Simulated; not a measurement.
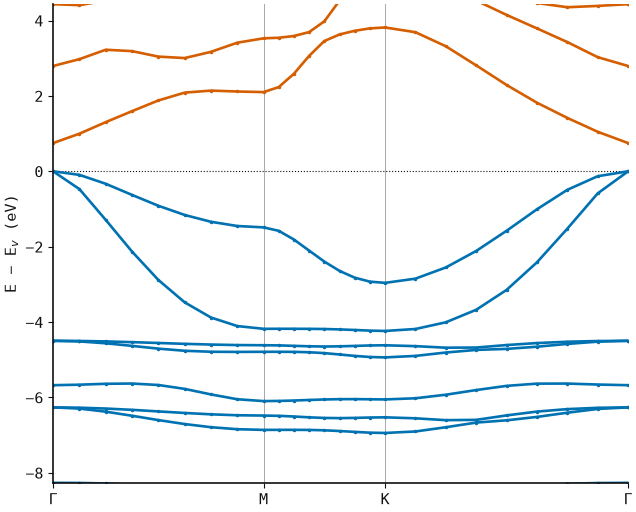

Source: calculation with the program.

Band structure. Energies are counted from the top of the valence band.

Input of the run:

```
crystal:
  lattice:
    - [3.8611371785, 0.0, 0.0]
    - [-1.9305685892, 3.3438428841, 0.0]
    - [0.0, 0.0, 32.0]
  atoms:
    - { symbol: B, position: [0.3333333333, 0.6666666667, 0.5102623632] }
    - { symbol: Sb, position: [0.6666666667, 0.3333333333, 0.489437459] }
    - { symbol: F, position: [0.3333333333, 0.6666666667, 0.5536456823] }
    - { symbol: F, position: [0.6666666667, 0.3333333333, 0.4294669955] }
  periodic: [true, true, false]
basis:
  ecutwfc: 500
kpoints:
  mp_grid: { grid: [12, 12, 1] }
  band_path:
    path:
      - [0, 0, 0]
      - [0.5, 0, 0]
      - [0.333333333333, 0.333333333333, 0]
      - [0, 0, 0]
    npoints: 8
hamiltonian:
  xc: r2scan
scf:
  occupations: { method: gaussian, width: 0.02 }
output:
  forces: true
  stress: true
  eigenvalues: true
  populations: true
```

Question: What does the band structure say about the gap?

Answer: A semiconductor. The gap along this path is 0.75 eV and direct: both edges lie at Γ.

Question: What are the direct gaps at Γ, K and M?

Answer: The direct gaps are 0.75 eV at Γ, 6.78 eV at K and 3.59 eV at M.

Question: How many bands meet at the valence-band top?

Answer: Two bands meet at the valence-band top at Γ: it is doubly degenerate (spin aside).

Question: How much do the top valence band and the lowest conduction band disperse along the path?

Answer: The top valence band spans 3.0 eV and the lowest conduction band 3.1 eV.

The atoms aren't at rest in this cell (largest force 0.6 eV/Å), so the relaxed material can differ. Spin-orbit coupling is left out, which matters for Sb.

Cost: the r2SCAN single point behind this (4 atoms in its input) took 67 s of wall time on one thread (processor not recorded). The program was a development build.
